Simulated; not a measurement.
## CAuIO (charge +1): single-point calculation

System: CAuIO (Au(CO)I), charge +1, multiplicity 2.
Method: UKS LC-wPBE with omega 0.2 1/bohr/def2-TZVP.

The geometry comes from this level: PBE0-D4/def2-SVP.

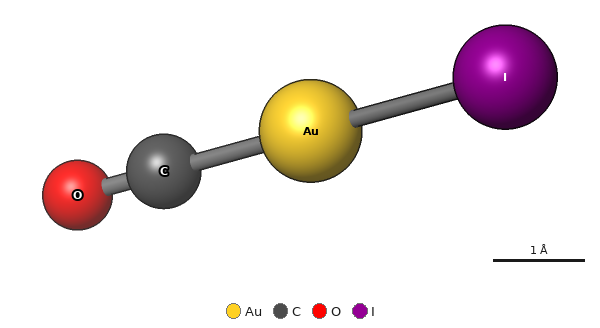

Figure 1. The input geometry (ball-and-stick view, seen at a tilt). Sticks mark near contacts. Bond lengths as drawn: Au–C 1.93 Å, Au–I 2.55 Å and C–O 1.13 Å.

**Input file**
```yaml
crystal:
  periodic: [false, false, false]
  atoms:
    - {symbol: Au, position_ang: [-0.005478, 0.001874, -0.608088]}
    - {symbol: C, position_ang: [0.010814, -0.003502, 1.318500]}
    - {symbol: O, position_ang: [0.020786, -0.006860, 2.449584]}
    - {symbol: I, position_ang: [-0.026122, 0.008488, -3.159996]}
basis:
  gaussian: {orbitals: def2-TZVP, initial_orbitals: start.molden}
total_charge: 1
magnetization: {spin_polarized: true, initial_magnetization: 1}
hamiltonian: {xc: {name: LC-wPBE, parameters: {omega: 0.2}}}
scf: {omitted_lower_state_checks: [starts]}
output: {orbitals: {seedname: orbitals}}
```

Hardware: 2 threads of Intel Xeon @ 2.90GHz, 163 GiB of memory available, shared host.

Run as:
```bash
dft run in.yaml --threads 2 --pin off --events-out ev --progress --plain --max-ram 4352MiB
```

**What the program printed**
```
Error: YAML parse error: error: line 12 column 19: hamiltonian.xc: the parameter omega has a unit: it is given as 0.2/bohr or 0.2/angstrom
  --> <input>:12:19
   |
10 | total_charge: 1
11 | magnetization: {spin_polarized: true, initial_magnetization: 1}
12 | hamiltonian: {xc: {name: LC-wPBE, parameters: {omega: 0.2}}}
   |                   ^ hamiltonian.xc: the parameter omega has a unit: it is given as 0.2/bohr or 0.2/angstrom
13 | scf: {omitted_lower_state_checks: [starts]}
14 | output: {orbitals: {seedname: orbitals}}
   |
```

**What the run reported**

| quantity | value |
| --- | --- |
| outcome | refused by the program |

**Diagnosis**

The program refused the input: “YAML parse error: error: line 12 column 19: hamiltonian.xc: the parameter omega has a unit: it is given as 0.2/bohr or 0.2/angstrom --> <input>:12:19 | 10 | total_charge: 1 11 | magnetization: {spin_polarized: true, initial_magnetization: 1} 12 | hamiltonian: {xc: {name: LC-wPBE, parameters: {omega: 0.2}}} | ^ …”

The run behind this (4 atoms in its input) lasted 0.05 s of wall time on 2 threads of Intel Xeon Platinum 8375C. The machine was shared, and the program was a development build.
